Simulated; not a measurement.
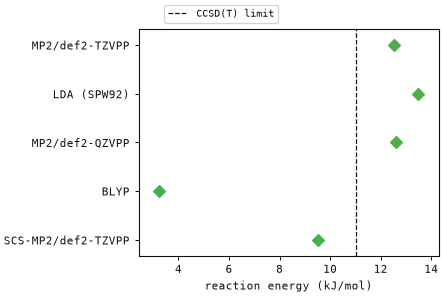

Electronic reaction energy of C₄H₁₁N (CNC(C)C) + NH₃ (N) → C₃H₉N (CC(C)N) + CH₅N (CN) (SMILES in brackets) at several levels (functionals in def2-TZVPP unless a basis is named), isolated molecules at PBE0-D4 triple-zeta geometries, minima by their frequencies, no zero-point or thermal terms. The line is frozen-core CCSD(T) at the basis limit (MP2 extrapolated from triple and quadruple zeta, plus CCSD(T) less MP2 in a smaller set). The distance of MP2/def2-TZVPP, MP2/def2-QZVPP and SCS-MP2/def2-TZVPP to the limit includes basis error.

Q: What do zero-point energy and temperature add?

A: Zero-point change 4.5 kJ/mol; at 298.15 K and 1 bar the CCSD(T) limit plus thermal terms gives an enthalpy of reaction of 13.4 and a free energy of 8.9 kJ/mol (harmonic PBE0-D4 modes, ideal gas).

Q: What range do the values span, the line included?

A: From 3.2 kJ/mol (BLYP) to 13.5 kJ/mol (LDA (SPW92)).

Caveats: one conformer of each flexible molecule.
